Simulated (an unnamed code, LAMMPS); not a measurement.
# Liquid Al at 1300 K (112 atoms): cheaper and dearer calculations compared

Aim: see how far forces, energy and pressure of liquid Al at 1300 K (112 atoms) move when the settings change, and what each change costs. A setting counts as converged where the r.m.s. difference of forces stays under 1 % of the r.m.s. force.

Program: the unnamed code. Level of theory: Kohn-Sham DFT, PBE, PAW (set soft_2), plane waves. Results are calculated unless marked as measured.

**1. The starting structure**

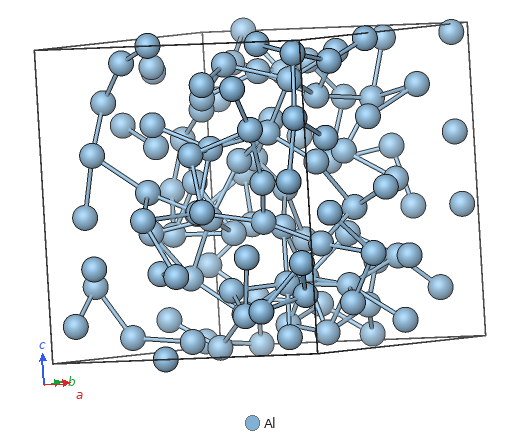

The cell as given, slightly off an axis (aluminium light blue). Bonds to atoms that aren't drawn are left out. Some periodic images of atoms are drawn too.

The cell holds 112 atoms: 112 Al. Cell: a = 12.948 Å, b = 12.948 Å, c = 12.948 Å, α = 90.0°, β = 90.0°, γ = 90.0°. 112 atoms (112 Al) placed at random at 2.39 g/cm³, melted at 1500 K for 10 ps at fixed volume with the Finnis-Sinclair Al potential (Mendelev, file Al_mm.eam.fs of the LAMMPS distribution). Snapshot at the end of a hold of 10 ps at 1300 K and zero pressure.

Before any run, some limits are plain. The starting topology of bonds comes from the classical model, and needn't be the one that DFT or experiment would give.

**2. The classical run that made the cell**

A classical potential makes the cell.

This step: classical MD, Finnis-Sinclair Al potential (Mendelev, file Al_mm.eam.fs of the LAMMPS distribution) (LAMMPS 22 Jul 2025 - Update 4).

Contents of in.lmp:

```
# melt-quench of Al112
units metal
atom_style atomic
boundary p p p
region box block 0 12.8085 0 12.8085 0 12.8085
create_box 1 box
mass 1 26.9815   # Al
create_atoms 1 random 112 193695 NULL overlap 1.91 maxtry 2000
pair_style eam/fs
pair_coeff * * Al_mm.eam.fs Al
neigh_modify delay 0 every 1 check yes
thermo_style custom step time temp pe press density
thermo_modify norm yes
timestep 0.002
thermo 100
min_style cg
minimize 1e-4 1e-4 200 2000
reset_timestep 0
velocity all create 1500 193696 mom yes dist gaussian
fix lim all nve/limit 0.05
fix lan all langevin 1500 1500 0.2 193697 zero yes
thermo 500
run 1000 post no
unfix lim
unfix lan
thermo 833
fix md all nvt temp 1500 1500 0.2
run 5000 post no
unfix md
thermo 833
fix md all npt temp 1500 1300 0.2 iso 0 0 2
run 2500 post no
unfix md
compute msd all msd com yes
thermo 1250
fix md all npt temp 1300 1300 0.2 iso 0 0 2
run 5000 post no
print "== T1300: mean square displacement over the hold $(c_msd[4]:%.2f) A^2"
unfix md
uncompute msd
write_dump all custom T1300.dump id type xs ys zs modify sort id
```

Started as:

```console
$ lmp -in in.lmp -log none -nocite
```

Numbers of over 12 decimals in the logs are rounded to 6 here.

What it wrote:

```text
LAMMPS (22 Jul 2025 - Update 4)
Created orthogonal box = (0 0 0) to (12.8085 12.8085 12.8085)
Created 112 atoms
   Step          Time           Temp          PotEng         Press         Density
         0   0              0             -2.2171997      232744.49      2.3880257
        63   0.126          0             -3.2809412     -38450.217      2.3880257
Minimization stats:
  Stopping criterion = energy tolerance
  Energy initial, next-to-last, final =
     -2.21719965720769  -3.28064241303635  -3.28094117152306
  Force two-norm initial, final = 62.02026 0.3723685
[... 15 lines left out ...]
   Step          Time           Temp          PotEng         Press         Density
[... 5 lines left out ...]
   Step          Time           Temp          PotEng         Press         Density
[... 2 lines left out ...]
     10000   20             1123.1779     -3.0539552     -4305.9102      2.2436788
     11250   22.5           1395.0236     -3.0904253     -1262.2417      2.3060705
     12500   25             1436.8378     -3.10501       -4733.5641      2.3223411
     13500   27             1349.1297     -3.0742548     -2605.706       2.3117565
== T1300: mean square displacement over the hold 74.90 A^2
```

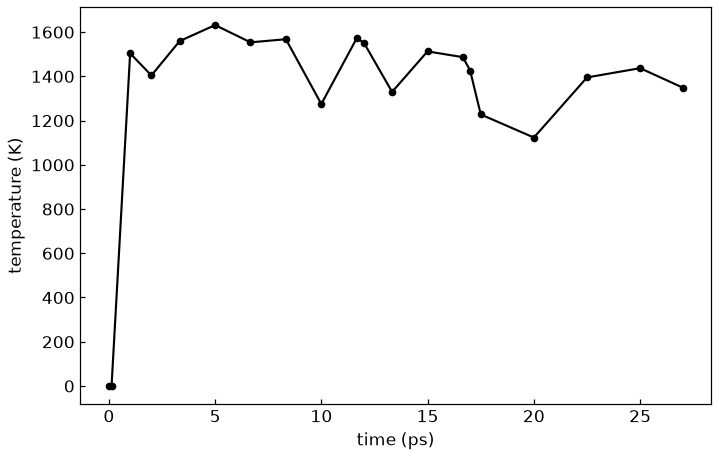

Temperature, plotted against time.

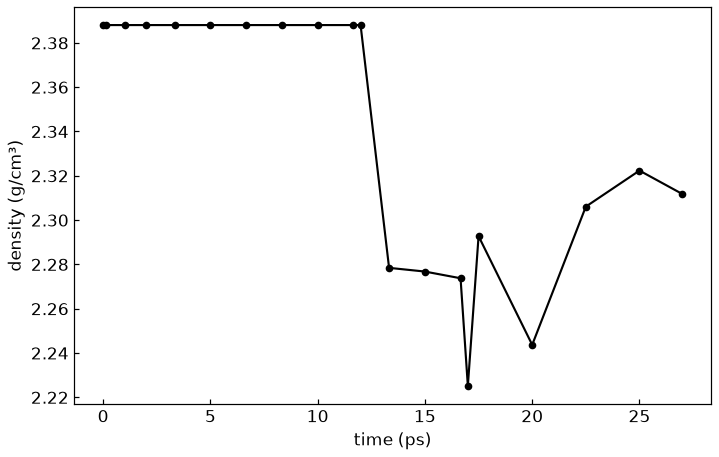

Density, plotted against time.

**3. Plane-wave single point**

This run is the reference for what follows, at a cutoff of 420 eV.

Contents of input.yaml:

```yaml
crystal:
  lattice:
    - [12.94784, 0.0, 0.0]
    - [0.0, 12.94784, 0.0]
    - [0.0, 0.0, 12.94784]
  atoms:
    - { symbol: Al, position: [0.63119, 0.95926, 0.25281] }
    - { symbol: Al, position: [0.97296, 0.43138, 0.98232] }
    - { symbol: Al, position: [0.76112, 0.43396, 0.59565] }
    - { symbol: Al, position: [0.44482, 0.21367, 0.45462] }
    - { symbol: Al, position: [0.49218, 0.54066, 0.88666] }
    - { symbol: Al, position: [0.04201, 0.08342, 0.11203] }
    - { symbol: Al, position: [0.81214, 0.56424, 0.44168] }
    - { symbol: Al, position: [0.92261, 0.87215, 0.16459] }
    - { symbol: Al, position: [0.91314, 0.08137, 0.74962] }
    - { symbol: Al, position: [0.87824, 0.07943, 0.5485] }
    - { symbol: Al, position: [0.47287, 0.26249, 0.65571] }
    - { symbol: Al, position: [0.96015, 0.74352, 0.81871] }
    - { symbol: Al, position: [0.5148, 0.07786, 0.64426] }
    - { symbol: Al, position: [0.35925, 0.01949, 0.44284] }
    - { symbol: Al, position: [0.69652, 0.40361, 0.86278] }
    - { symbol: Al, position: [0.24229, 0.588, 0.7691] }
    - { symbol: Al, position: [0.51535, 0.3068, 0.91996] }
    - { symbol: Al, position: [0.73263, 0.00567, 0.853] }
    - { symbol: Al, position: [0.32182, 0.61118, 0.37136] }
    - { symbol: Al, position: [0.91965, 0.06422, 0.28809] }
    - { symbol: Al, position: [0.33384, 0.93821, 0.8663] }
    - { symbol: Al, position: [0.7572, 0.79114, 0.77765] }
    - { symbol: Al, position: [0.98782, 0.48053, 0.50532] }
    - { symbol: Al, position: [0.22375, 0.15718, 0.94237] }
    - { symbol: Al, position: [0.45825, 0.81435, 0.33584] }
    - { symbol: Al, position: [0.16549, 0.01804, 0.29501] }
    - { symbol: Al, position: [0.89819, 0.28117, 0.67589] }
    - { symbol: Al, position: [0.85526, 0.75132, 0.51998] }
    - { symbol: Al, position: [0.71706, 0.19132, 0.98609] }
    - { symbol: Al, position: [0.68261, 0.72455, 0.61613] }
    - { symbol: Al, position: [0.41957, 0.4932, 0.11657] }
    - { symbol: Al, position: [0.34671, 0.99448, 0.65809] }
    - { symbol: Al, position: [0.66664, 0.13734, 0.30957] }
    - { symbol: Al, position: [0.77256, 0.41614, 0.33543] }
    - { symbol: Al, position: [0.19445, 0.38068, 0.66304] }
    - { symbol: Al, position: [0.97255, 0.62125, 0.2791] }
    - { symbol: Al, position: [0.55404, 0.54157, 0.38829] }
    - { symbol: Al, position: [0.99852, 0.90941, 0.42548] }
    - { symbol: Al, position: [0.97995, 0.39764, 0.29912] }
    - { symbol: Al, position: [0.63721, 0.63581, 0.04316] }
    - { symbol: Al, position: [0.26235, 0.82047, 0.15503] }
    - { symbol: Al, position: [0.555, 0.65905, 0.2197] }
    - { symbol: Al, position: [0.61976, 0.18281, 0.12178] }
    - { symbol: Al, position: [0.45096, 0.05212, 0.25976] }
    - { symbol: Al, position: [0.86727, 0.4355, 0.14294] }
    - { symbol: Al, position: [0.59051, 0.42429, 0.69414] }
    - { symbol: Al, position: [0.37675, 0.07868, 0.9977] }
    - { symbol: Al, position: [0.1773, 0.35086, 0.39034] }
    - { symbol: Al, position: [0.12454, 0.56438, 0.37525] }
    - { symbol: Al, position: [0.43882, 0.48474, 0.60565] }
    - { symbol: Al, position: [0.12049, 0.11577, 0.65324] }
    - { symbol: Al, position: [0.70754, 0.13659, 0.71588] }
    - { symbol: Al, position: [0.26099, 0.75602, 0.90854] }
    - { symbol: Al, position: [0.49612, 0.30453, 0.1996] }
    - { symbol: Al, position: [0.78891, 0.82741, 0.96787] }
    - { symbol: Al, position: [0.21305, 0.56852, 0.53993] }
    - { symbol: Al, position: [0.30144, 0.19491, 0.26559] }
    - { symbol: Al, position: [0.90647, 0.6786, 0.07208] }
    - { symbol: Al, position: [0.776, 0.03372, 0.13942] }
    - { symbol: Al, position: [0.68111, 0.81781, 0.11976] }
    - { symbol: Al, position: [0.52622, 0.88162, 0.57971] }
    - { symbol: Al, position: [0.36143, 0.40717, 0.81176] }
    - { symbol: Al, position: [0.59044, 0.00881, 0.46321] }
    - { symbol: Al, position: [0.03943, 0.21868, 0.23153] }
    - { symbol: Al, position: [0.44718, 0.67471, 0.72543] }
    - { symbol: Al, position: [0.92588, 0.28457, 0.92035] }
    - { symbol: Al, position: [0.09776, 0.23506, 0.81481] }
    - { symbol: Al, position: [0.33576, 0.30871, 0.04138] }
    - { symbol: Al, position: [0.10565, 0.74861, 0.02515] }
    - { symbol: Al, position: [0.16364, 0.94192, 0.54923] }
    - { symbol: Al, position: [0.19502, 0.93621, 0.00287] }
    - { symbol: Al, position: [0.25892, 0.44139, 0.23854] }
    - { symbol: Al, position: [0.83096, 0.21457, 0.1805] }
    - { symbol: Al, position: [0.17354, 0.41416, 0.91712] }
    - { symbol: Al, position: [0.10497, 0.79566, 0.26549] }
    - { symbol: Al, position: [0.79122, 0.54051, 0.94182] }
    - { symbol: Al, position: [0.47788, 0.68597, 0.50468] }
    - { symbol: Al, position: [0.986, 0.92411, 0.97325] }
    [... 28 atom lines left out ...]
    - { symbol: Al, position: [0.67347, 0.24535, 0.54146] }
    - { symbol: Al, position: [0.10082, 0.54702, 0.10494] }
    - { symbol: Al, position: [0.65372, 0.3855, 0.04182] }
    - { symbol: Al, position: [0.91041, 0.26205, 0.43746] }
    - { symbol: Al, position: [0.04374, 0.69783, 0.51074] }
    - { symbol: Al, position: [0.54731, 0.11815, 0.86467] }
kpoints:
  mp_grid: { grid: [2, 2, 2] }
hamiltonian:
  xc: pbe
scf:
  occupations: { method: fermi_dirac, width: 0.1 }
output:
  forces: true
  stress: true
  populations: true
  dos:
    method: { smearing: { sigma: 0.1 } }
    de: 0.1
    projected: { site_lists: { Al: [Al] } }
  eigenvalues: true
  write_density: true
  write_potential: true
  volumetric_format: npy
  elf: true
```

Started as:

```console
$ dft run input.yaml --threads 4 --pin off --max-ram 8192MiB --backend cpu --events-out ev --progress --plain --runs-dir out
```

What it wrote:

```text
Engine: dft, x86_64-unknown-linux-gnu
Pseudopotentials: kind: paw
Pseudopotential: Al, paw, valence charge 3, recommended cutoff 420 eV (normal), Al.paw
Functional definition: PBE
  parameter kappa = 0.804
  parameter beta = 0.066725
  exchange = pbe_x(kappa = kappa, mu = beta*pi^2/3)
  correlation = pbe_c(beta = beta)
Crystal: 112 atoms, lattice volume = 2170.661 Å³
Basis set: ecut = 420 eV, 42499 PW (Γ), exchange–correlation on 180×180×180 points (8 copies of the dense FFT grid, shifted against one another)
Bands: 280, of which v1, the nominal top of the filled ones, is band 168 counted from 1 (167 counted from 0)
Symmetry: 1 space group operations
Space group: P1 (ITA 1), of the structure as read, at distance tolerance 1.3e-4 Å
k-points: 8
Non-local potential: Al, projectors of the file, l = 0: 2, l = 1: 2, l = 2: 1
PAW form: soft (Blöchl's): semilocal exchange-correlation on the pseudo side does not see the compensation charge
PAW one-centre angular grid: Al, 110 points (default); XC on 64 Gauss nodes
Initial density: superposition of atomic densities (neutral atoms: chi_scale 0, normalization atom), corrected by the library's trained network
Initial wavefunctions: pseudopotential atomic-orbital guess
Functional: x = pbe(κ = 0.804, μ = 0.219515), c = pbe(β = 0.066725)
SCF iter   1: F=—  HF=-60161.677900 eV  |F-HF|=—  |Δ(HF+E_count)|=         —  Δρ=1.63e-3  dr2=2.85e-1  ethr=1.77e-3  ⟨swp⟩=6.9  Hψ=11938  notcnv=0  defer=121
preconditioner: auto → Kerker (q_TF=auto, 1.999 Å⁻¹)  [metal: Δε(μ)=0.004 eV  Ē_g=6.111 eV  σ=0.100 eV  W_gap=0.01  n_scr=256 (ndim 8)  ℏωp=14.6 eV  f_vac=0.000  D(μ)=45.31/eV (n_scr^D=256)]
SCF iter   2: F=—  HF=-60161.673444 eV  |F-HF|=—  |Δ(HF+E_count)|=   4.46e-3  Δρ=9.69e-4  dr2=7.21e-2  ethr=8.47e-5  ⟨swp⟩=1.0  Hψ=2576  notcnv=0  defer=122
SCF iter   3: F=—  HF=-60161.668180 eV  |F-HF|=—  |Δ(HF+E_count)|=   5.26e-3  Δρ=1.67e-4  dr2=1.61e-3  ethr=2.15e-5  ⟨swp⟩=2.0  Hψ=2838  notcnv=0  defer=122
SCF iter   4: F=—  HF=-60161.668056 eV  |F-HF|=—  |Δ(HF+E_count)|=   1.24e-4  Δρ=5.04e-5  dr2=1.16e-4  ethr=4.79e-7  ⟨swp⟩=2.5  Hψ=3167  notcnv=0  defer=122
SCF iter   5: F=—  HF=-60161.668051 eV  |F-HF|=—  |Δ(HF+E_count)|=   5.38e-6  Δρ=1.20e-5  dr2=8.33e-6  ethr=3.46e-8  ⟨swp⟩=2.0  Hψ=3404  notcnv=0  defer=122
SCF iter   6: F=—  HF=-60161.668156 eV  |F-HF|=—  |Δ(HF+E_count)|=   1.06e-4  Δρ=4.38e-6  dr2=8.07e-7  ethr=2.48e-9  ⟨swp⟩=2.0  Hψ=3446  notcnv=0  defer=122
SCF iter   7: F=-60161.668156 eV  HF=-60161.668156 eV  |F-HF|=1.21e-8  |Δ(HF+E_count)|=   6.15e-8  Δρ=8.77e-7  dr2=4.34e-8  ethr=2.98e-11  ⟨swp⟩=19.1  Hψ=15706  notcnv=0
SCF 1 converged in 7 iterations: F = -60161.668156 eV  dr2 = 4.34e-8
  greatest PAW one-centre occupation: 0.508 electrons in one spin orbital (limit 2), on the Al atom at site 65 (counted from 0), in its partial waves of l = 0
SCF converged after 7 iterations
Free energy (F): -60161.668156 eV
Harris-Foulkes:  -60161.668156 eV  (|F-HF|=1.21e-8)
Internal energy: -60160.157173 eV  (E = F + TS)
E sigma→0 (E₀):  -60160.912665 eV
Entropy (-TS):   -1.510983 eV (-13.491 meV/atom)
Fermi energy:    6.181213 eV
--- Per-component energies (eV) ---
  E_band       = 714.896173
  E_kinetic    = 2419.765013
  E_local      = 269.310600  (includes V_loc(G=0)·N_el)
  E_nonlocal   = 1209.741698
  E_hartree    = 188.892692
  E_xc         = -4377.299841
  E_vxc        = -3144.009119  (∫ρ·V_xc dr)
  E_paw        = -52349.106990  (= ΣΔE_a)
  E_vpaw       = -417.698893  (= ΣTr[D̂ρ^β])
  E_aug_tail   = -0.000234  (compensation charges beyond the density's cutoff)
  E_ewald      = -7521.460112
  E_smearing   = -1.510983  (= −TS)
  E_closure    = -0.000000  (closes the sum)
  Σ components = -60161.668156   (vs F -60161.668156, Δ=0.00e0)
--- Forces (eV/Å), atoms counted from 1 ---
  atom   1  Al    -0.57869070    -1.53432515     0.45613924
  atom   2  Al     1.53283109     3.70984376     0.95663656
  atom   3  Al     0.72610015     0.10979501    -0.19462446
  atom   4  Al     1.42178826     0.06481587    -1.00933481
  atom   5  Al     0.06099743     0.19959949     0.65566340
  atom   6  Al     0.53781391    -1.84113394    -1.48941886
  atom   7  Al    -0.12990497     1.54007922     0.43469261
  atom   8  Al     1.62986569     2.06169974    -1.66664100
  atom   9  Al     0.38425491    -0.11401918     0.23544467
  atom  10  Al     0.19147333     0.49839514     0.16911644
  atom  11  Al    -0.20659555     1.22985504     0.32267046
  atom  12  Al    -0.48629081     1.10702982     0.22933173
  atom  13  Al     1.24258411    -0.11976565     0.06169191
  atom  14  Al    -0.19860533    -0.46686955     0.02154054
[...]
atom 111  Al    -0.60933419     0.65789267    -2.52038326
  atom 112  Al    -0.12902850    -0.59854919    -0.22914141
  max |Σ_I F_I| component: 2.02e-5 eV/Å
--- Stress (GPa, compression-positive) ---
        1.499512       0.489311      -0.289864
        0.489311       0.986786      -0.344072
       -0.289864      -0.344072       2.243109
  P = ⅓ Tr σ = 1.5765 GPa (15.765 kbar)
--- Band table (eV; the first three rows and the last of 8) ---
  k-point 0: bands = ["-4.1262", "-3.4850", "-3.4475", "-3.2314", [... 264 levels ...], "10.1146", "10.1332", "10.1669", "10.1890", "10.2209", "10.2426", "10.2843", "10.2918", "10.3408", "10.3677", "10.3785", "10.4083"]
[...]
--- Löwdin populations: 112 sites ---
  site symbol       q [e]
     0     Al      2.9896
     1     Al      3.1521
     2     Al      2.9485
[...]
111     Al      2.9828
  spilling = 0.012327 (of n_electrons = 336.000000)
```

Elapsed: 2.3 min, on 4 threads of Intel Xeon Platinum 8488C (Sapphire Rapids), shared host; peak memory 5.6 GiB.

The program notes that it cut back its work space to fit the memory limit.

Read from the output:

* free energy: -60161.6682 eV
* free energy per atom: -537.1578 eV/atom
* SCF cycles: 7
* pressure: 1.576 GPa
* r.m.s. force component: 1.02 eV/Å
* longest force: 5.957 eV/Å
* Fermi energy: 6.181 eV
* levels partly filled by over 2 per cent: 145
* spilling of the projection: 0.01233

The r.m.s. force component of 1.0 eV/Å and the pressure of 1.6 GPa set the scale for the differences below.

**4. Cutoff 500 eV**

The basis is enlarged, to see how much basis error the reference still holds. It goes from 420 to 500 eV.

input.yaml, the sections that differ from step 3:

```yaml
output:
  forces: true
  stress: true
  populations: intrinsic
  dos:
    method: { smearing: { sigma: 0.1 } }
    de: 0.1
    projected: { site_lists: { Al: [Al] } }
  eigenvalues: true
basis:
  ecutwfc: "500 eV"
# crystal, kpoints, hamiltonian, scf: as in step 3
```

What it wrote:

```text
[...]
Crystal: 112 atoms, lattice volume = 2170.661 Å³
Basis set: ecut = 500 eV, 55179 PW (Γ), exchange–correlation on 192×192×192 points (8 copies of the dense FFT grid, shifted against one another)
Bands: 280, of which v1, the nominal top of the filled ones, is band 168 counted from 1 (167 counted from 0)
Symmetry: 1 space group operations
[...]
k-points: 8
[...]
SCF iter   1: F=—  HF=-60161.723051 eV  |F-HF|=—  |Δ(HF+E_count)|=         —  Δρ=1.63e-3  dr2=2.85e-1  ethr=1.77e-3  ⟨swp⟩=7.0  Hψ=12058  notcnv=0  defer=122
[...]
SCF iter   6: F=—  HF=-60161.714007 eV  |F-HF|=—  |Δ(HF+E_count)|=   2.28e-4  Δρ=3.66e-6  dr2=6.79e-7  ethr=2.48e-9  ⟨swp⟩=2.0  Hψ=3431  notcnv=0  defer=122
SCF iter   7: F=-60161.714008 eV  HF=-60161.714008 eV  |F-HF|=9.23e-9  |Δ(HF+E_count)|=   6.91e-8  Δρ=7.89e-7  dr2=3.61e-8  ethr=2.98e-11  ⟨swp⟩=15.0  Hψ=10548  notcnv=0
SCF 1 converged in 7 iterations: F = -60161.714008 eV  dr2 = 3.61e-8
[...]
SCF converged after 7 iterations
Free energy (F): -60161.714008 eV
[...]
Internal energy: -60160.202993 eV  (E = F + TS)
E sigma→0 (E₀):  -60160.958500 eV
Entropy (-TS):   -1.511015 eV (-13.491 meV/atom)
Fermi energy:    6.181160 eV
[...]
Σ components = -60161.714008   (vs F -60161.714008, Δ=0.00e0)
--- Forces (eV/Å), atoms counted from 1 ---
  atom   1  Al    -0.57878622    -1.53425867     0.45632974
  atom   2  Al     1.53285295     3.70984116     0.95658884
  atom   3  Al     0.72627629     0.10963610    -0.19457305
  atom   4  Al     1.42156094     0.06502186    -1.00945868
[...]
atom 112  Al    -0.12875632    -0.59872567    -0.22916403
  max |Σ_I F_I| component: 9.92e-6 eV/Å
--- Stress (GPa, compression-positive) ---
        1.498309       0.489269      -0.289906
        0.489269       0.985565      -0.343994
       -0.289906      -0.343994       2.242270
  P = ⅓ Tr σ = 1.5754 GPa (15.754 kbar)
--- Band table (eV; the first three rows and the last of 8) ---
[...]
--- intrinsic populations: 112 sites ---
  site symbol       q [e]
     0     Al      3.0264
     1     Al      3.1918
     2     Al      2.9815
[...]
111     Al      3.0217
  spilling = 0.000000 (of n_electrons = 336.000000)
```

Elapsed: 3.1 min, on 4 threads; peak memory 6.9 GiB.

Forces differ from the reference by 0.15 meV/Å r.m.s., 0.015 % of their size, well within a tolerance of 1 %; the energy by -0.41 meV/atom.

(Part 1 of 3 ends here.)

[Logs are printed without paths, hosts, clocks, repeated set-up lines and the standing remarks that a program may print on its own settings, such as how far it seeks lower states.]

[Hosts, paths, dates, database ids (printed as entryN), source tags and the programs' standing remarks are cut or masked in the printed files.]
